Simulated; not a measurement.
Molecular dynamics of C$_{3}$H$_{10}$Si (part 1 of 4)

C$_{3}$H$_{10}$Si, computed with RKS r2SCAN-D4/6-31G.

It belongs to a series of runs on one base structure; here: dynamics from the last frame of an earlier run.

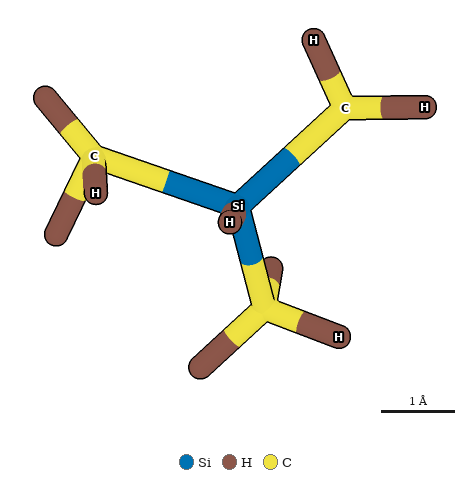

Figure 1. The starting structure (stick view, seen at a tilt). Bond lengths as drawn: C–H 1.07 to 1.23 Å, C–Si 1.84 to 2.10 Å and H–Si 1.47 Å.

## Input
```yaml
crystal:
  periodic: [false, false, false]
  atoms:
    - { symbol: Si, position_ang: [0.011376, -0.083646, -0.043194] }
    - { symbol: H, position_ang: [-0.294257, -0.565482, 1.310177] }
    - { symbol: C, position_ang: [1.75827, 0.13226, -0.586526] }
    - { symbol: H, position_ang: [2.433949, -0.852794, -0.868205] }
    - { symbol: H, position_ang: [1.62457, 0.598505, -1.668555] }
    - { symbol: H, position_ang: [2.204386, 0.917827, 0.108515] }
    - { symbol: C, position_ang: [-0.783021, 1.774994, -0.467797] }
    - { symbol: H, position_ang: [-1.868382, 1.535973, -0.463187] }
    - { symbol: H, position_ang: [-0.728288, 2.722183, 0.229139] }
    - { symbol: H, position_ang: [-0.393678, 2.021738, -1.491654] }
    - { symbol: C, position_ang: [-1.00762, -1.766886, -0.77059] }
    - { symbol: H, position_ang: [-0.888123, -2.103835, 0.319436] }
    - { symbol: H, position_ang: [-1.798209, -2.124198, -1.402202] }
    - { symbol: H, position_ang: [-0.027661, -2.483803, -0.865918] }
basis:
  gaussian: { orbitals: "6-31G" }
hamiltonian:
  xc: r2scan
  dispersion: d4
md:
  timestep: 1.0
  n_steps: 166
  ensemble: nve
  temperature: 300.0
  initial_velocities: maxwell_boltzmann
  seed: 616129
```

Command:
```bash
dft run input.yaml --threads 1 --pin off --max-ram 2048MiB --backend cpu --events-out ev --progress --plain --runs-dir out
```

## The program's output
```
Engine: dft, aarch64-unknown-linux-gnu
Functional definition: r2SCAN
  parameter k0 = 0.174
  parameter k1 = 0.065
  parameter a1 = 4.9479
  exchange = r2scan_x(k0 = k0, k1 = k1, a1 = a1)
  correlation = r2scan_c
901 factors; integrals over basis functions are off by at most 2.0e-4 eV
mean field evaluation 1: about -11134.2523 eV, gradient 6.5e1 eV
mean field evaluation 2: about -11123.1577 eV, gradient 8.4e1 eV
mean field evaluation 4: about -11144.6962 eV, gradient 3.9e0 eV
mean field evaluation 8: about -11144.7308 eV, gradient 1.1e-1 eV
mean field -11144.73086034 eV, -409.5613049477 hartree, gradient 2.3e-5 eV, S^2 0.000000; 0 other end points of the search recorded, 0 dependent functions left out
the calculation of the forces begins
reference -11144.73086893 eV, -409.5613052634 hartree; 21, 21 occupied and 39, 39 virtual orbitals, 901 factors
md step     0: t =     0.00 fs  T =   300.0 K  F+E_penalty+E_count = -11144.79604368 eV  E_kin = 0.465336 eV  conserved = -11144.33070769 eV  (25 SCF iters)
these checks for a lower state are left out or cut short: starts, cluster_reference, orbital_swaps, neighbouring_geometries, increment
901 factors; integrals over basis functions are off by at most 2.0e-4 eV
mean field evaluation 16: about -11144.8377 eV, gradient 1.7e0 eV
mean field -11144.84352494 eV, -409.5654452952 hartree, gradient 7.4e-6 eV, S^2 0.000000; 0 other end points of the search recorded, 0 dependent functions left out
the calculation of the forces begins
reference -11144.84353353 eV, -409.5654456110 hartree; 21, 21 occupied and 39, 39 virtual orbitals, 901 factors
md step     1: t =     1.00 fs  T =   369.5 K  F+E_penalty+E_count = -11144.90862276 eV  E_kin = 0.573203 eV  conserved = -11144.33541972 eV  (28 SCF iters, 3 dispersion substeps)
[... from here on the SCF iterations and repeated set-up lines of each step are left out, up to the last step ...]
md step     2: t =     2.00 fs  T =   625.5 K  F+E_penalty+E_count = -11145.32167081 eV  E_kin = 0.970291 eV  conserved = -11144.35137936 eV  (26 SCF iters, 3 dispersion substeps)
md step     3: t =     3.00 fs  T =   923.3 K  F+E_penalty+E_count = -11145.79981500 eV  E_kin = 1.432133 eV  conserved = -11144.36768154 eV  (27 SCF iters, 3 dispersion substeps)
md step     4: t =     4.00 fs  T =  1123.6 K  F+E_penalty+E_count = -11146.11471012 eV  E_kin = 1.742901 eV  conserved = -11144.37180943 eV  (27 SCF iters, 3 dispersion substeps)
md step     5: t =     5.00 fs  T =  1208.2 K  F+E_penalty+E_count = -11146.23247577 eV  E_kin = 1.874101 eV  conserved = -11144.35837502 eV  (26 SCF iters, 3 dispersion substeps)
md step     6: t =     6.00 fs  T =  1293.2 K  F+E_penalty+E_count = -11146.35690020 eV  E_kin = 2.005952 eV  conserved = -11144.35094833 eV  (26 SCF iters, 3 dispersion substeps)
md step     7: t =     7.00 fs  T =  1418.9 K  F+E_penalty+E_count = -11146.57046688 eV  E_kin = 2.200829 eV  conserved = -11144.36963744 eV  (26 SCF iters, 3 dispersion substeps)
md step     8: t =     8.00 fs  T =  1446.3 K  F+E_penalty+E_count = -11146.61776198 eV  E_kin = 2.243348 eV  conserved = -11144.37441420 eV  (26 SCF iters, 3 dispersion substeps)
md step     9: t =     9.00 fs  T =  1317.9 K  F+E_penalty+E_count = -11146.40372571 eV  E_kin = 2.044177 eV  conserved = -11144.35954894 eV  (26 SCF iters, 3 dispersion substeps)
md step    10: t =    10.00 fs  T =  1149.6 K  F+E_penalty+E_count = -11146.12660106 eV  E_kin = 1.783165 eV  conserved = -11144.34343620 eV  (27 SCF iters, 3 dispersion substeps)
md step    11: t =    11.00 fs  T =  1089.5 K  F+E_penalty+E_count = -11146.02742375 eV  E_kin = 1.689953 eV  conserved = -11144.33747039 eV  (27 SCF iters, 3 dispersion substeps)
md step    12: t =    12.00 fs  T =  1197.1 K  F+E_penalty+E_count = -11146.20138311 eV  E_kin = 1.856808 eV  conserved = -11144.34457502 eV  (27 SCF iters, 3 dispersion substeps)
md step    13: t =    13.00 fs  T =  1404.7 K  F+E_penalty+E_count = -11146.54137500 eV  E_kin = 2.178930 eV  conserved = -11144.36244539 eV  (26 SCF iters, 3 dispersion substeps)
md step    14: t =    14.00 fs  T =  1548.4 K  F+E_penalty+E_count = -11146.78242335 eV  E_kin = 2.401796 eV  conserved = -11144.38062760 eV  (27 SCF iters, 3 dispersion substeps)
md step    15: t =    15.00 fs  T =  1479.8 K  F+E_penalty+E_count = -11146.67654392 eV  E_kin = 2.295423 eV  conserved = -11144.38112058 eV  (26 SCF iters, 3 dispersion substeps)
md step    16: t =    16.00 fs  T =  1235.6 K  F+E_penalty+E_count = -11146.26893471 eV  E_kin = 1.916584 eV  conserved = -11144.35235042 eV  (26 SCF iters, 3 dispersion substeps)
md step    17: t =    17.00 fs  T =  1065.9 K  F+E_penalty+E_count = -11145.99285749 eV  E_kin = 1.653375 eV  conserved = -11144.33948291 eV  (26 SCF iters, 3 dispersion substeps)
md step    18: t =    18.00 fs  T =  1059.5 K  F+E_penalty+E_count = -11146.01378275 eV  E_kin = 1.643337 eV  conserved = -11144.37044537 eV  (26 SCF iters, 3 dispersion substeps)
md step    19: t =    19.00 fs  T =   988.9 K  F+E_penalty+E_count = -11145.91301728 eV  E_kin = 1.533896 eV  conserved = -11144.37912171 eV  (26 SCF iters, 3 dispersion substeps)
md step    20: t =    20.00 fs  T =   748.1 K  F+E_penalty+E_count = -11145.51894101 eV  E_kin = 1.160339 eV  conserved = -11144.35860222 eV  (28 SCF iters, 3 dispersion substeps)
md step    21: t =    21.00 fs  T =   495.0 K  F+E_penalty+E_count = -11145.10348643 eV  E_kin = 0.767851 eV  conserved = -11144.33563560 eV  (27 SCF iters, 3 dispersion substeps)
md step    22: t =    22.00 fs  T =   437.2 K  F+E_penalty+E_count = -11145.00709744 eV  E_kin = 0.678161 eV  conserved = -11144.32893596 eV  (28 SCF iters, 3 dispersion substeps)
md step    23: t =    23.00 fs  T =   637.3 K  F+E_penalty+E_count = -11145.33156780 eV  E_kin = 0.988544 eV  conserved = -11144.34302359 eV  (24 SCF iters, 3 dispersion substeps)
md step    24: t =    24.00 fs  T =   969.4 K  F+E_penalty+E_count = -11145.86851556 eV  E_kin = 1.503610 eV  conserved = -11144.36490593 eV  (27 SCF iters, 3 dispersion substeps)
md step    25: t =    25.00 fs  T =  1233.8 K  F+E_penalty+E_count = -11146.29229472 eV  E_kin = 1.913698 eV  conserved = -11144.37859717 eV  (26 SCF iters, 3 dispersion substeps)
md step    26: t =    26.00 fs  T =  1306.1 K  F+E_penalty+E_count = -11146.40358489 eV  E_kin = 2.025867 eV  conserved = -11144.37771741 eV  (25 SCF iters, 3 dispersion substeps)
md step    27: t =    27.00 fs  T =  1228.0 K  F+E_penalty+E_count = -11146.25755803 eV  E_kin = 1.904711 eV  conserved = -11144.35284666 eV  (25 SCF iters, 3 dispersion substeps)
md step    28: t =    28.00 fs  T =  1216.5 K  F+E_penalty+E_count = -11146.22675247 eV  E_kin = 1.886935 eV  conserved = -11144.33981764 eV  (26 SCF iters, 3 dispersion substeps)
md step    29: t =    29.00 fs  T =  1353.5 K  F+E_penalty+E_count = -11146.46843529 eV  E_kin = 2.099456 eV  conserved = -11144.36897918 eV  (26 SCF iters, 3 dispersion substeps)
md step    30: t =    30.00 fs  T =  1427.7 K  F+E_penalty+E_count = -11146.59290683 eV  E_kin = 2.214600 eV  conserved = -11144.37830685 eV  (27 SCF iters, 3 dispersion substeps)
md step    31: t =    31.00 fs  T =  1326.4 K  F+E_penalty+E_count = -11146.42035690 eV  E_kin = 2.057453 eV  conserved = -11144.36290436 eV  (26 SCF iters, 3 dispersion substeps)
md step    32: t =    32.00 fs  T =  1157.5 K  F+E_penalty+E_count = -11146.14238671 eV  E_kin = 1.795411 eV  conserved = -11144.34697604 eV  (24 SCF iters, 3 dispersion substeps)
md step    33: t =    33.00 fs  T =  1067.7 K  F+E_penalty+E_count = -11145.99536423 eV  E_kin = 1.656114 eV  conserved = -11144.33925018 eV  (23 SCF iters, 3 dispersion substeps)
md step    34: t =    34.00 fs  T =  1132.4 K  F+E_penalty+E_count = -11146.09810781 eV  E_kin = 1.756524 eV  conserved = -11144.34158404 eV  (23 SCF iters, 3 dispersion substeps)
md step    35: t =    35.00 fs  T =  1324.6 K  F+E_penalty+E_count = -11146.40985752 eV  E_kin = 2.054677 eV  conserved = -11144.35518028 eV  (23 SCF iters, 3 dispersion substeps)
md step    36: t =    36.00 fs  T =  1511.9 K  F+E_penalty+E_count = -11146.72050429 eV  E_kin = 2.345118 eV  conserved = -11144.37538608 eV  (23 SCF iters, 3 dispersion substeps)
md step    37: t =    37.00 fs  T =  1515.5 K  F+E_penalty+E_count = -11146.73651202 eV  E_kin = 2.350759 eV  conserved = -11144.38575271 eV  (23 SCF iters, 3 dispersion substeps)
md step    38: t =    38.00 fs  T =  1293.2 K  F+E_penalty+E_count = -11146.36285222 eV  E_kin = 2.005884 eV  conserved = -11144.35696843 eV  (23 SCF iters, 3 dispersion substeps)
md step    39: t =    39.00 fs  T =  1092.3 K  F+E_penalty+E_count = -11146.02855370 eV  E_kin = 1.694265 eV  conserved = -11144.33428842 eV  (26 SCF iters, 3 dispersion substeps)
md step    40: t =    40.00 fs  T =  1074.2 K  F+E_penalty+E_count = -11146.02925341 eV  E_kin = 1.666281 eV  conserved = -11144.36297287 eV  (25 SCF iters, 3 dispersion substeps)
md step    41: t =    41.00 fs  T =  1049.3 K  F+E_penalty+E_count = -11145.99983430 eV  E_kin = 1.627649 eV  conserved = -11144.37218572 eV  (25 SCF iters, 3 dispersion substeps)
md step    42: t =    42.00 fs  T =   904.2 K  F+E_penalty+E_count = -11145.75990118 eV  E_kin = 1.402563 eV  conserved = -11144.35733819 eV  (26 SCF iters, 3 dispersion substeps)
md step    43: t =    43.00 fs  T =   745.0 K  F+E_penalty+E_count = -11145.49708884 eV  E_kin = 1.155508 eV  conserved = -11144.34158127 eV  (24 SCF iters, 3 dispersion substeps)
md step    44: t =    44.00 fs  T =   714.6 K  F+E_penalty+E_count = -11145.44474792 eV  E_kin = 1.108364 eV  conserved = -11144.33638366 eV  (23 SCF iters, 3 dispersion substeps)
md step    45: t =    45.00 fs  T =   861.7 K  F+E_penalty+E_count = -11145.68158432 eV  E_kin = 1.336613 eV  conserved = -11144.34497161 eV  (23 SCF iters, 3 dispersion substeps)
md step    46: t =    46.00 fs  T =  1105.1 K  F+E_penalty+E_count = -11146.07653768 eV  E_kin = 1.714201 eV  conserved = -11144.36233673 eV  (26 SCF iters, 3 dispersion substeps)
md step    47: t =    47.00 fs  T =  1277.8 K  F+E_penalty+E_count = -11146.36257987 eV  E_kin = 1.982083 eV  conserved = -11144.38049712 eV  (26 SCF iters, 3 dispersion substeps)
md step    48: t =    48.00 fs  T =  1235.4 K  F+E_penalty+E_count = -11146.29329837 eV  E_kin = 1.916285 eV  conserved = -11144.37701318 eV  (23 SCF iters, 3 dispersion substeps)
md step    49: t =    49.00 fs  T =  1064.2 K  F+E_penalty+E_count = -11145.98903066 eV  E_kin = 1.650689 eV  conserved = -11144.33834173 eV  (23 SCF iters, 3 dispersion substeps)
md step    50: t =    50.00 fs  T =  1053.6 K  F+E_penalty+E_count = -11145.97540855 eV  E_kin = 1.634237 eV  conserved = -11144.34117163 eV  (24 SCF iters, 3 dispersion substeps)
md step    51: t =    51.00 fs  T =  1198.9 K  F+E_penalty+E_count = -11146.23010269 eV  E_kin = 1.859577 eV  conserved = -11144.37052605 eV  (26 SCF iters, 3 dispersion substeps)
md step    52: t =    52.00 fs  T =  1260.4 K  F+E_penalty+E_count = -11146.32748135 eV  E_kin = 1.955048 eV  conserved = -11144.37243348 eV  (26 SCF iters, 3 dispersion substeps)
md step    53: t =    53.00 fs  T =  1180.5 K  F+E_penalty+E_count = -11146.18882193 eV  E_kin = 1.831081 eV  conserved = -11144.35774129 eV  (26 SCF iters, 3 dispersion substeps)
md step    54: t =    54.00 fs  T =  1073.7 K  F+E_penalty+E_count = -11146.01014306 eV  E_kin = 1.665378 eV  conserved = -11144.34476475 eV  (26 SCF iters, 3 dispersion substeps)
md step    55: t =    55.00 fs  T =  1059.6 K  F+E_penalty+E_count = -11145.98526357 eV  E_kin = 1.643595 eV  conserved = -11144.34166862 eV  (27 SCF iters, 3 dispersion substeps)
md step    56: t =    56.00 fs  T =  1171.1 K  F+E_penalty+E_count = -11146.16494032 eV  E_kin = 1.816518 eV  conserved = -11144.34842225 eV  (24 SCF iters, 3 dispersion substeps)
md step    57: t =    57.00 fs  T =  1343.2 K  F+E_penalty+E_count = -11146.44614044 eV  E_kin = 2.083533 eV  conserved = -11144.36260732 eV  (24 SCF iters, 3 dispersion substeps)
md step    58: t =    58.00 fs  T =  1440.8 K  F+E_penalty+E_count = -11146.61296681 eV  E_kin = 2.234860 eV  conserved = -11144.37810666 eV  (24 SCF iters, 3 dispersion substeps)
md step    59: t =    59.00 fs  T =  1354.4 K  F+E_penalty+E_count = -11146.46925295 eV  E_kin = 2.100781 eV  conserved = -11144.36847245 eV  (26 SCF iters, 3 dispersion substeps)
md step    60: t =    60.00 fs  T =  1200.1 K  F+E_penalty+E_count = -11146.19685857 eV  E_kin = 1.861547 eV  conserved = -11144.33531203 eV  (26 SCF iters, 3 dispersion substeps)
md step    61: t =    61.00 fs  T =  1217.9 K  F+E_penalty+E_count = -11146.23430073 eV  E_kin = 1.889156 eV  conserved = -11144.34514430 eV  (26 SCF iters, 3 dispersion substeps)
md step    62: t =    62.00 fs  T =  1348.9 K  F+E_penalty+E_count = -11146.46377648 eV  E_kin = 2.092237 eV  conserved = -11144.37153927 eV  (26 SCF iters, 3 dispersion substeps)
md step    63: t =    63.00 fs  T =  1370.4 K  F+E_penalty+E_count = -11146.49718919 eV  E_kin = 2.125609 eV  conserved = -11144.37157974 eV  (26 SCF iters, 3 dispersion substeps)
md step    64: t =    64.00 fs  T =  1246.0 K  F+E_penalty+E_count = -11146.28971258 eV  E_kin = 1.932689 eV  conserved = -11144.35702350 eV  (27 SCF iters, 3 dispersion substeps)
md step    65: t =    65.00 fs  T =  1090.1 K  F+E_penalty+E_count = -11146.03714053 eV  E_kin = 1.690820 eV  conserved = -11144.34632077 eV  (27 SCF iters, 3 dispersion substeps)
md step    66: t =    66.00 fs  T =  1004.0 K  F+E_penalty+E_count = -11145.90220619 eV  E_kin = 1.557379 eV  conserved = -11144.34482672 eV  (27 SCF iters, 3 dispersion substeps)
md step    67: t =    67.00 fs  T =  1011.2 K  F+E_penalty+E_count = -11145.91707685 eV  E_kin = 1.568550 eV  conserved = -11144.34852644 eV  (24 SCF iters, 3 dispersion substeps)
md step    68: t =    68.00 fs  T =  1073.4 K  F+E_penalty+E_count = -11146.02323992 eV  E_kin = 1.664980 eV  conserved = -11144.35826011 eV  (27 SCF iters, 3 dispersion substeps)
md step    69: t =    69.00 fs  T =  1089.2 K  F+E_penalty+E_count = -11146.06453869 eV  E_kin = 1.689467 eV  conserved = -11144.37507138 eV  (26 SCF iters, 3 dispersion substeps)
md step    70: t =    70.00 fs  T =   933.9 K  F+E_penalty+E_count = -11145.82182074 eV  E_kin = 1.448595 eV  conserved = -11144.37322583 eV  (27 SCF iters, 3 dispersion substeps)
md step    71: t =    71.00 fs  T =   673.4 K  F+E_penalty+E_count = -11145.38113449 eV  E_kin = 1.044483 eV  conserved = -11144.33665195 eV  (27 SCF iters, 3 dispersion substeps)
md step    72: t =    72.00 fs  T =   596.1 K  F+E_penalty+E_count = -11145.25550657 eV  E_kin = 0.924586 eV  conserved = -11144.33092067 eV  (26 SCF iters, 3 dispersion substeps)
md step    73: t =    73.00 fs  T =   743.8 K  F+E_penalty+E_count = -11145.52003778 eV  E_kin = 1.153651 eV  conserved = -11144.36638718 eV  (27 SCF iters, 3 dispersion substeps)
md step    74: t =    74.00 fs  T =   847.1 K  F+E_penalty+E_count = -11145.68762545 eV  E_kin = 1.314021 eV  conserved = -11144.37360469 eV  (28 SCF iters, 3 dispersion substeps)
md step    75: t =    75.00 fs  T =   801.2 K  F+E_penalty+E_count = -11145.60006428 eV  E_kin = 1.242688 eV  conserved = -11144.35737588 eV  (28 SCF iters, 3 dispersion substeps)
md step    76: t =    76.00 fs  T =   723.1 K  F+E_penalty+E_count = -11145.46588009 eV  E_kin = 1.121651 eV  conserved = -11144.34422941 eV  (27 SCF iters, 3 dispersion substeps)
md step    77: t =    77.00 fs  T =   740.8 K  F+E_penalty+E_count = -11145.48903228 eV  E_kin = 1.149093 eV  conserved = -11144.33993931 eV  (26 SCF iters, 3 dispersion substeps)
md step    78: t =    78.00 fs  T =   906.1 K  F+E_penalty+E_count = -11145.74749092 eV  E_kin = 1.405393 eV  conserved = -11144.34209759 eV  (26 SCF iters, 3 dispersion substeps)
md step    79: t =    79.00 fs  T =  1189.5 K  F+E_penalty+E_count = -11146.20085538 eV  E_kin = 1.844988 eV  conserved = -11144.35586726 eV  (27 SCF iters, 3 dispersion substeps)
md step    80: t =    80.00 fs  T =  1455.9 K  F+E_penalty+E_count = -11146.63469712 eV  E_kin = 2.258323 eV  conserved = -11144.37637374 eV  (26 SCF iters, 3 dispersion substeps)
md step    81: t =    81.00 fs  T =  1536.7 K  F+E_penalty+E_count = -11146.76196392 eV  E_kin = 2.383668 eV  conserved = -11144.37829585 eV  (26 SCF iters, 3 dispersion substeps)
md step    82: t =    82.00 fs  T =  1445.7 K  F+E_penalty+E_count = -11146.59114887 eV  E_kin = 2.242469 eV  conserved = -11144.34867970 eV  (23 SCF iters, 3 dispersion substeps)
md step    83: t =    83.00 fs  T =  1422.6 K  F+E_penalty+E_count = -11146.54486130 eV  E_kin = 2.206602 eV  conserved = -11144.33825922 eV  (25 SCF iters, 3 dispersion substeps)
md step    84: t =    84.00 fs  T =  1547.4 K  F+E_penalty+E_count = -11146.76673100 eV  E_kin = 2.400163 eV  conserved = -11144.36656763 eV  (26 SCF iters, 3 dispersion substeps)
md step    85: t =    85.00 fs  T =  1615.1 K  F+E_penalty+E_count = -11146.88076488 eV  E_kin = 2.505231 eV  conserved = -11144.37553364 eV  (26 SCF iters, 3 dispersion substeps)
md step    86: t =    86.00 fs  T =  1517.7 K  F+E_penalty+E_count = -11146.71750368 eV  E_kin = 2.354058 eV  conserved = -11144.36344560 eV  (26 SCF iters, 3 dispersion substeps)
md step    87: t =    87.00 fs  T =  1338.2 K  F+E_penalty+E_count = -11146.42703442 eV  E_kin = 2.075785 eV  conserved = -11144.35124927 eV  (27 SCF iters, 3 dispersion substeps)
md step    88: t =    88.00 fs  T =  1192.2 K  F+E_penalty+E_count = -11146.19422853 eV  E_kin = 1.849294 eV  conserved = -11144.34493478 eV  (27 SCF iters, 3 dispersion substeps)
md step    89: t =    89.00 fs  T =  1141.3 K  F+E_penalty+E_count = -11146.11677840 eV  E_kin = 1.770312 eV  conserved = -11144.34646604 eV  (23 SCF iters, 3 dispersion substeps)
md step    90: t =    90.00 fs  T =  1162.9 K  F+E_penalty+E_count = -11146.16298410 eV  E_kin = 1.803805 eV  conserved = -11144.35917893 eV  (24 SCF iters, 3 dispersion substeps)
```

The r2SCAN-D4/6-31G dynamics run behind this (14 atoms in its input) took 15 min of wall time on one thread of Arm Neoverse V1, with a peak memory of 0.14 GiB. The host was shared with other jobs. The program was a development build.
